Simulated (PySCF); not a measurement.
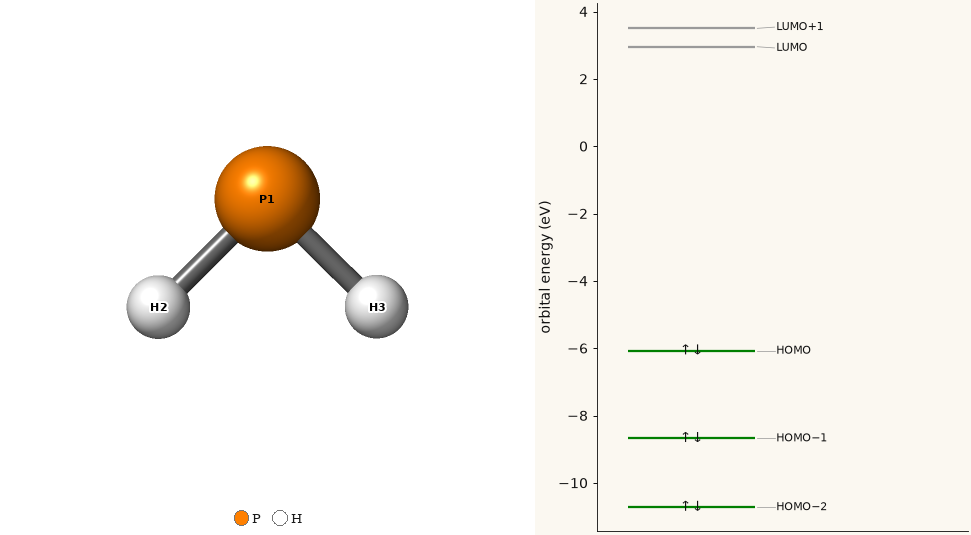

PH₂⁻ (phosphanide), SMILES [PH2-]. Kohn-Sham orbital energies near the frontier, ωB97X-D/def2-SVPD (IEF-PCM acetonitrile), PySCF 2.14.0, at a PBE0-D3(BJ)/def2-SVP geometry (no frequency check); empty levels in grey, levels within 0.03 eV side by side.

**Where do the frontier orbitals lie?**

HOMO at −6.08 eV, LUMO at 2.96 eV, 9.03 eV apart.

**How far below the HOMO does the next level lie?**

2.60 eV.

**List the levels with the atoms that carry most of them (a dash for levels above zero or within 0.03 eV of another, where shares mean little).**

```
orbital  energy (eV)             Löwdin shares
 LUMO+1         3.50                         –
   LUMO         2.96                         –
   HOMO        −6.08  P1 76 %, H2/H3 12 % each
 HOMO−1        −8.68  P1 72 %, H3/H2 14 % each
 HOMO−2       −10.72  P1 48 %, H3/H2 26 % each
```

Caveats: empty levels above zero depend strongly on the basis.

The TDDFT wB97X-D/def2-SVPD run behind this (3 atoms in its input) needed 0.62 s of wall time on one thread of Arm Neoverse V1, with a peak memory of 0.31 GiB. The host was shared with other jobs, which can slow a run.
